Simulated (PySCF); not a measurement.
**Spin–spin coupling calculation, with input and output: C6H9NSi**

The run: spin–spin coupling calculation of C6H9NSi, SMILES [SiH3]Cc1ccccn1. Method and program: PBE0/pcseg-1 indirect spin-spin coupling, non-relativistic, gas phase (PySCF 2.14.0).

The geometry comes from this level: GFN2-xTB. It belongs to a series of runs on one base structure; here: PBE0/pcseg-1; damp 0.3. Figures and captions count atoms from 1; the log counts them from 0 in places.

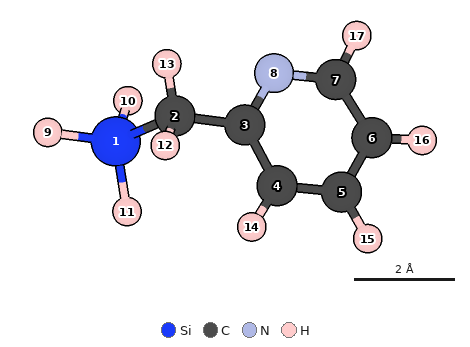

**Figure 1.** The input geometry (ball-and-stick view, seen at a tilt; atoms are numbered from 1 in the order of the input). Bond lengths as drawn: C–C 1.38 to 1.49 Å, C–H 1.08 to 1.09 Å, C–N 1.32 to 1.33 Å, C–Si 1.91 Å and H–Si 1.46 to 1.47 Å.

### Input file
```
{"job": {"kind": "j", "xc": "PBE0", "basis": "pcseg-1", "scf": {"damp": 0.3}}, "charge": 0, "multiplicity": 1}
Si     2.591068     0.288944     0.731396
C      1.432811     0.033232    -0.767791
C      0.016998     0.027660    -0.318843
C     -0.598903    -1.143948     0.123210
C     -1.908006    -1.090133     0.560449
C     -2.567758     0.130773     0.549089
C     -1.870308     1.238979     0.098413
N     -0.618289     1.194502    -0.320875
H      3.971529     0.269222     0.242208
H      2.286157     1.560876     1.379538
H      2.387973    -0.814287     1.675257
H      1.675378    -0.905974    -1.264061
H      1.579685     0.847057    -1.475809
H     -0.052394    -2.075477     0.117544
H     -2.408291    -1.984093     0.906156
H     -3.591016     0.217205     0.879613
H     -2.333633     2.217494     0.067875
```

The first line tells a small driver script what to run in PySCF; the rest is the geometry in Å.

Machine: 1 CPU thread, shared host.

Command:
```bash
OMP_NUM_THREADS=1 python <driver script> task.json out
```

### Log
```
damping 0.30 in the first 6 cycles
final grid: 138520 points
cycle   1  E = -577.7205943666  dE =  1.192e+00  |g| = 3.444e-01  |ddm| = 4.359e+00
cycle   2  E = -577.7450964961  dE = -2.450e-02  |g| = 1.861e-01  |ddm| = 6.287e-01
cycle   3  E = -577.7499147232  dE = -4.818e-03  |g| = 1.247e-01  |ddm| = 2.938e-01
cycle   4  E = -577.7510707935  dE = -1.156e-03  |g| = 1.031e-01  |ddm| = 2.213e-01
cycle   5  E = -577.7513068285  dE = -2.360e-04  |g| = 9.651e-02  |ddm| = 2.039e-01
cycle   6  E = -577.7458596372  dE =  5.447e-03  |g| = 1.788e-01  |ddm| = 2.960e-01
cycle   7  E = -577.7258994267  dE =  1.996e-02  |g| = 3.404e-01  |ddm| = 5.534e-01
cycle   8  E = -577.7533814373  dE = -2.748e-02  |g| = 1.484e-02  |ddm| = 3.609e-01
cycle   9  E = -577.7534336233  dE = -5.219e-05  |g| = 3.032e-03  |ddm| = 1.635e-02
cycle  10  E = -577.7534360015  dE = -2.378e-06  |g| = 1.120e-03  |ddm| = 4.493e-03
cycle  11  E = -577.7534363295  dE = -3.281e-07  |g| = 2.074e-04  |ddm| = 1.301e-03
cycle  12  E = -577.7534363396  dE = -1.008e-08  |g| = 8.478e-05  |ddm| = 3.100e-04
cycle  13  E = -577.7534363415  dE = -1.928e-09  |g| = 1.470e-05  |ddm| = 1.004e-04
cycle  14  E = -577.7534363416  dE = -4.729e-11  |g| = 5.857e-06  |ddm| = 2.230e-05
converged SCF energy = -577.7534363416

Indirect spin-spin couplings (Hz)
  i      j    bonds     total        FC       PSO       DSO        SD
  0 Si   1 C    1    -55.586   -55.155     1.269    -0.090    -1.610
  0 Si   2 C    2      5.670     5.189     0.199    -0.037     0.319
  0 Si   3 C    3     -3.572    -3.424     0.034    -0.004    -0.178
  0 Si   4 C    4      2.307     2.198    -0.009     0.024     0.094
  0 Si   5 C    5     -3.165    -2.956    -0.026     0.027    -0.210
  0 Si   6 C    4      2.398     2.277    -0.017     0.029     0.109
  0 Si   7 N    3      1.660     1.554    -0.013     0.001     0.118
  0 Si   8 H    1   -188.997  -189.220     0.963    -0.172    -0.569
  0 Si   9 H    1   -207.780  -207.991     1.029    -0.193    -0.626
  0 Si  10 H    1   -193.831  -194.044     0.971    -0.198    -0.561
  0 Si  11 H    2      6.958     6.680     0.337     0.102    -0.161
  0 Si  12 H    2      7.924     7.693     0.303     0.095    -0.167
  0 Si  13 H    4      1.243     1.202     0.040    -0.024     0.025
  0 Si  14 H    5     -0.506    -0.576    -0.078     0.129     0.020
  0 Si  15 H    6      1.327     1.268    -0.098     0.152     0.005
  0 Si  16 H    5     -0.532    -0.608    -0.080     0.134     0.022
  1 C    2 C    1     61.456    62.856    -1.701     0.301         -
  1 C    3 C    2      5.984     6.253    -0.289     0.019         -
  1 C    4 C    3      3.057     2.984     0.135    -0.062         -
  1 C    5 C    4     -1.083    -1.025     0.005    -0.063         -
  1 C    6 C    3      6.111     6.101     0.088    -0.078         -
  1 C    7 N    2     -9.461    -9.734     0.329    -0.012    -0.043
  1 C    8 H    2      2.337     2.509    -0.039    -0.133         -
  1 C    9 H    2      1.175     1.372    -0.042    -0.155         -
  1 C   10 H    2      1.341     1.525    -0.047    -0.138         -
  1 C   11 H    1    137.986   135.953     1.068     0.965         -
  1 C   12 H    1    143.268   141.428     0.873     0.967         -
  1 C   13 H    3      1.923     1.868    -0.078     0.133         -
  1 C   14 H    4      0.537     0.577     0.245    -0.285         -
  1 C   15 H    5      0.737     0.837     0.215    -0.315         -
  1 C   16 H    4     -0.648    -0.581     0.237    -0.303         -
  2 C    3 C    1     73.682    80.127    -6.757     0.312         -
  2 C    4 C    2     -3.327    -3.524     0.176     0.021         -
  2 C    5 C    3     13.410    12.722     0.671     0.017         -
  2 C    6 C    2     -6.501    -6.331    -0.155    -0.015         -
  2 C    7 N    1    -11.698   -16.452     5.566    -0.123    -0.689
  2 C    8 H    3      4.460     4.705     0.057    -0.302         -
  2 C    9 H    3      0.629     0.575    -0.068     0.121         -
  2 C   10 H    3      0.836     0.779    -0.083     0.140         -
  2 C   11 H    2     -3.874    -3.655    -0.317     0.098         -
  2 C   12 H    2     -6.362    -6.183    -0.277     0.098         -
  2 C   13 H    2      0.024     1.271    -1.123    -0.124         -
  2 C   14 H    3      6.014     6.224     0.215    -0.425         -
  2 C   15 H    4     -2.091    -2.016     0.331    -0.406         -
  2 C   16 H    3     10.478    10.871     0.151    -0.543         -
  3 C    4 C    1     75.716    82.567    -7.095     0.244         -
  3 C    5 C    2     -4.184    -4.255     0.077    -0.005         -
  3 C    6 C    3     12.830    12.216     0.608     0.007         -
  3 C    7 N    2      3.047     2.957    -0.349     0.007     0.432
  3 C    8 H    4      0.251     0.412     0.074    -0.235         -
  3 C    9 H    4     -0.255    -0.221     0.070    -0.104         -
  3 C   11 H    3      3.071     3.183    -0.293     0.181         -
  3 C   12 H    3      4.944     5.086     0.226    -0.368         -
  3 C   13 H    1    156.372   155.468    -0.118     1.022         -
  3 C   14 H    2     -1.418    -0.104    -1.001    -0.314         -
  3 C   15 H    3      5.655     5.925     0.227    -0.498         -
  3 C   16 H    4     -2.779    -2.644     0.323    -0.458         -
  4 C    5 C    1     73.238    79.814    -6.810     0.234         -
  4 C    6 C    2     -3.806    -3.988     0.184    -0.002         -
  4 C    7 N    3     -4.238    -2.850    -0.240     0.006    -1.154
  4 C    8 H    5     -0.464    -0.330     0.099    -0.233         -
  4 C   10 H    5      0.196     0.152     0.042     0.002         -
  4 C   11 H    4     -0.661    -0.608     0.148    -0.201         -
  4 C   12 H    4      0.340     0.447     0.205    -0.313         -
  4 C   13 H    2     -1.633    -0.286    -1.033    -0.314         -
  4 C   14 H    1    157.384   156.784    -0.292     0.891         -
  4 C   15 H    2     -1.387    -0.065    -0.970    -0.352         -
  4 C   16 H    3      5.971     6.243     0.243    -0.515         -
  5 C    6 C    1     72.862    79.610    -7.001     0.252         -
  5 C    7 N    2      3.254     2.858    -0.118     0.014     0.501
  5 C    8 H    6      0.409     0.540     0.095    -0.227         -
  5 C    9 H    6     -0.154    -0.129     0.049    -0.074         -
  5 C   10 H    6     -0.184    -0.156     0.052    -0.080         -
  5 C   11 H    5      1.027     1.123     0.157    -0.253         -
  5 C   12 H    5      0.743     0.873     0.132    -0.262         -
  5 C   13 H    3      5.506     5.773     0.226    -0.493         -
  5 C   14 H    2     -1.493    -0.219    -0.934    -0.340         -
  5 C   15 H    1    158.470   157.663    -0.098     0.905         -
  5 C   16 H    2      6.177     7.297    -0.780    -0.340         -
  6 C    7 N    1    -11.072   -15.951     5.619    -0.102    -0.639
  6 C    8 H    5     -0.440    -0.297     0.107    -0.251         -
  6 C   11 H    4      0.235     0.383     0.197    -0.345         -
  6 C   12 H    4     -0.711    -0.626     0.166    -0.251         -
  6 C   13 H    4     -1.827    -1.764     0.385    -0.449         -
  6 C   14 H    3      5.999     6.241     0.253    -0.496         -
  6 C   15 H    2      0.557     1.894    -1.034    -0.303         -
  6 C   16 H    1    172.844   172.294    -0.454     1.004         -
  7 N   10 H    4      0.173     0.156    -0.020     0.052    -0.015
  7 N   11 H    3     -4.099    -4.361     0.097     0.149     0.016
  7 N   12 H    3     -2.057    -2.273     0.323    -0.113     0.006
  7 N   13 H    3     -0.881    -0.976    -0.135     0.208     0.022
  7 N   14 H    4      0.706     0.634    -0.146     0.187     0.031
  7 N   15 H    3     -1.203    -1.391    -0.047     0.214     0.021
  7 N   16 H    2     -8.968   -10.081     1.074     0.103    -0.064
  8 H    9 H    2     -0.418     1.295     0.504    -2.217         -
  8 H   10 H    2     -1.241     0.370     0.476    -2.087         -
  8 H   11 H    3      0.592     0.717     0.095    -0.219         -
  8 H   12 H    3      0.560     0.717     0.110    -0.267         -
  8 H   13 H    5     -0.672    -0.213     0.172    -0.632         -
  8 H   14 H    6     -0.312     0.127     0.404    -0.843         -
  8 H   15 H    7     -0.686    -0.245     0.440    -0.881         -
  8 H   16 H    6     -0.332     0.116     0.408    -0.857         -
  9 H   10 H    2     -0.557     1.053     0.433    -2.043         -
  9 H   11 H    3      5.914     7.280     0.934    -2.300         -
  9 H   12 H    3      1.098     1.266     0.110    -0.278         -
  9 H   13 H    5     -0.398     0.092     0.356    -0.846         -
  9 H   14 H    6     -0.341    -0.058     0.412    -0.694         -
 10 H   11 H    3      0.987     1.147     0.126    -0.285         -
 10 H   12 H    3      5.971     7.318     0.934    -2.281         -
 10 H   13 H    5      0.775     0.155    -0.580     1.200         -
 10 H   16 H    6     -0.395    -0.071     0.448    -0.772         -
 11 H   12 H    2    -12.608   -12.560     1.906    -1.955         -
 11 H   13 H    4      0.160    -0.517    -0.986     1.662         -
 11 H   15 H    6     -0.894    -0.495     0.748    -1.146         -
 11 H   16 H    5     -0.167     0.301     0.900    -1.368         -
 12 H   13 H    4     -0.657    -0.230     1.008    -1.435         -
 12 H   15 H    6     -0.809    -0.403     0.742    -1.147         -
 13 H   14 H    3      6.136     6.328     0.167    -0.359         -
 13 H   15 H    4     -0.308     0.379     1.168    -1.855         -
 13 H   16 H    5      0.392     1.096     1.221    -1.924         -
 14 H   15 H    3      5.664     5.912     0.260    -0.508         -
 14 H   16 H    4      0.472     1.171     1.214    -1.913         -
 15 H   16 H    3      3.476     3.675     0.279    -0.478         -
```

### Results in brief

- outcome: converged
- total energy: −577.753436 hartree
- HOMO: −7.19 eV
- LUMO: −0.72 eV
- dipole moment: 1.81 D
- wall time: 46 s
- peak memory: 0.89 GiB

Settings chosen away from the usual ones: PBE0/pcseg-1; damp 0.3.

Hardware: one thread of Arm Neoverse V1. The machine was shared with other jobs.
